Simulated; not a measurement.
# TiPdBr3: a trial structure relaxed

Aim: relax TiPdBr3 from this start, tetragonal perovskite type (P4mm, No. 99), and see where it ends.

Method: DFT PBE, scalar-relativistic, plane waves, PAW.

1 further run of the same task is left out (it didn't finish).

### Step 1. The system as given

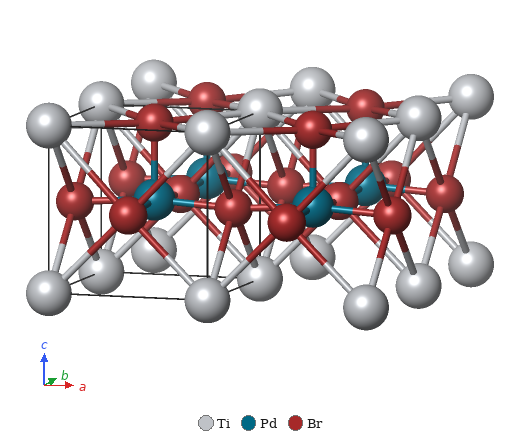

The starting structure, seen slightly off an axis (titanium light grey, palladium blue, bromine red). 2×2×1 cells are drawn. Atoms on the faces are drawn again on the opposite ones.

As a file:

```cif
data_structure
_symmetry_space_group_name_H-M 'P 1'
_symmetry_Int_Tables_number 1
_cell_length_a 4.6407
_cell_length_b 4.6407
_cell_length_c 4.6988
_cell_angle_alpha 90.000
_cell_angle_beta 90.000
_cell_angle_gamma 90.000
_cell_volume 101.19
loop_
_atom_site_label
_atom_site_type_symbol
_atom_site_fract_x
_atom_site_fract_y
_atom_site_fract_z
_atom_site_occupancy
Ti1 Ti 0.00000 0.00000 0.00000 1
Pd1 Pd 0.50000 0.50000 0.51500 1
Br1 Br 0.50000 0.50000 0.97500 1
Br2 Br 0.00000 0.50000 0.48500 1
Br3 Br 0.50000 0.00000 0.48500 1
```

### Step 2. A first look at the start

Input file input.yaml:

```yaml
crystal:
  lattice:
    - [4.6406852078, 0.0, 0.0]
    - [0.0, 4.6406852078, 0.0]
    - [0.0, 0.0, 4.6988391578]
  atoms:
    - { symbol: Ti, position: [0.0, 0.0, 0.0], spin: 1.0 }
    - { symbol: Pd, position: [0.5, 0.5, 0.515] }
    - { symbol: Br, position: [0.5, 0.5, 0.975] }
    - { symbol: Br, position: [0.0, 0.5, 0.485] }
    - { symbol: Br, position: [0.5, 0.0, 0.485] }
basis:
  ecutwfc: 420
kpoints:
  mp_grid: { grid: [4, 4, 4] }
hamiltonian:
  xc: pbe
scf:
  occupations: { method: gaussian, width: 0.1 }
  lower_state_search: "off"
output:
  forces: true
  stress: true
  eigenvalues: true
  populations: true
magnetization:
  spin_polarized: true
```

Started as:

```
dft run input.yaml --threads 1 --pin off --max-ram 2560MiB --backend cpu --events-out ev --progress --plain --runs-dir out
```

Standard output (excerpt; [...] marks lines left out):

```text
[...]
SCF converged after 29 iterations
Magnetization: 2.2228 μB (26.6114 up, 24.3886 down)
Absolute magnetization: 2.6597 μB (∫|ρ↑−ρ↓|, with the PAW one-centre terms)
Spin contamination: 0.1941 ħ² per cell (⟨S²⟩ above its minimum at these occupations)
Per-site moments (μB) at R_I (Å): [(2.112015532899182, 1.3415793510015914), (-0.08820462432569401, 0.89160473019255), (-0.026475240895775975, 0.89160473019255), (-0.02937363017807436, 0.958906001582807), (-0.029373630178074227, 0.958906001582807)]
Free energy (F): -17818.775495 eV
[...]
E sigma→0 (E₀):  -17818.763144 eV
Entropy (-TS):   -0.024701 eV (-4.940 meV/atom)
Fermi energy:    11.464525 eV
[...]
  atom   2  Pd    -0.00000000    -0.00000000    -4.68675764
  atom   3  Br     0.00000000     0.00000000     5.22614731
  atom   4  Br    -0.00000000     0.00000000    -0.34142254
  atom   5  Br    -0.00000000    -0.00000000    -0.34142254
[...]
--- Stress (GPa, compression-positive) ---
       27.880130       0.000000       0.000000
        0.000000      27.880130       0.000000
        0.000000       0.000000      32.393971
  P = ⅓ Tr σ = 29.3847 GPa (293.847 kbar)
--- Band table (eV; the first three rows and the last of 36) ---
[...]
--- Löwdin populations: 5 sites ---
  site symbol       q [e]    m [muB]
     0     Ti     11.2682     2.4263
     1     Pd     17.1853    -0.0850
     2     Br      7.3723    -0.0526
     3     Br      7.3755    -0.0502
     4     Br      7.3755    -0.0502
  spilling = 0.008298 (of n_electrons = 51.000000)
```

Run time: 23 s. Hardware: 1 thread of Arm Neoverse V2, shared host; peak memory 0.37 GiB.

Site by site:

| atom | moment in the atom's sphere (μB) | Löwdin electrons |
| --- | --- | --- |
| Ti1 | 2.11 | 11.27 |
| Pd2 | -0.09 | 17.19 |
| Br3 | -0.03 | 7.37 |
| Br4 | -0.03 | 7.38 |
| Br5 | -0.03 | 7.38 |

The Löwdin counts miss 0.42 of the 51 electrons, which the atomic orbitals do not span, so they are no charges.

From the probe: pressure 29.4 GPa, largest force 5.23 eV/Å, gap on this mesh none (metal). Stress or forces are large, so a loose relaxation on a coarse mesh comes first.

(Part 1 of 3 ends here.)
